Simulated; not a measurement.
# Into the barrier: Fe/LiH/Fe

The density of states of Fe/LiH/Fe, layer by layer along the current (PBE). Dotted lines bound the barrier, the dashed one is the Fermi level; the scale's end colour stands for higher values too. The parts are Fe bcc (001) sqrt2 x sqrt2, LiH rock salt (001) sqrt2 x sqrt2 and Fe bcc (001) sqrt2 x sqrt2. The stack stands between vacuum, so its outermost layers are free surfaces.

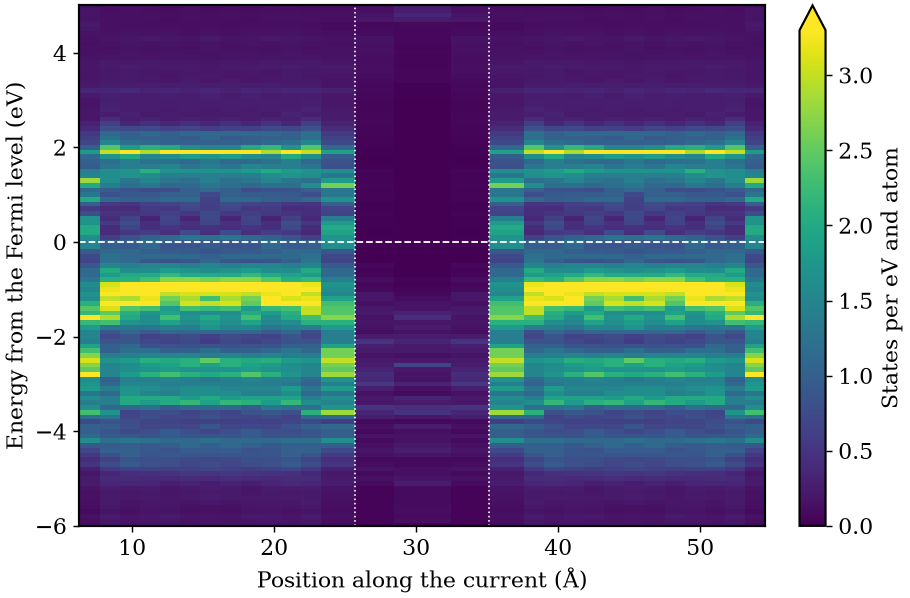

Within 0.15 eV of the Fermi level the layers inside both electrodes have about 0.99 states per eV and atom; the barrier's first layer has 0.019 (H/Li), its last one 0.019 (H/Li), and those between them about 0.0044. States of a metal reach a little way into an insulator beside it; here few of them are left in the middle.

Unless a measurement is named, the values are calculated.

Measured cost: 58 s on 1 × NVIDIA GB200 with 8 threads of Arm Neoverse V2, shared host (SCF, transmission and DOS, PBE, spin-polarised, Li2Fe13H2, 68 atoms, k-mesh 8×8×1, cutoff 420 eV).
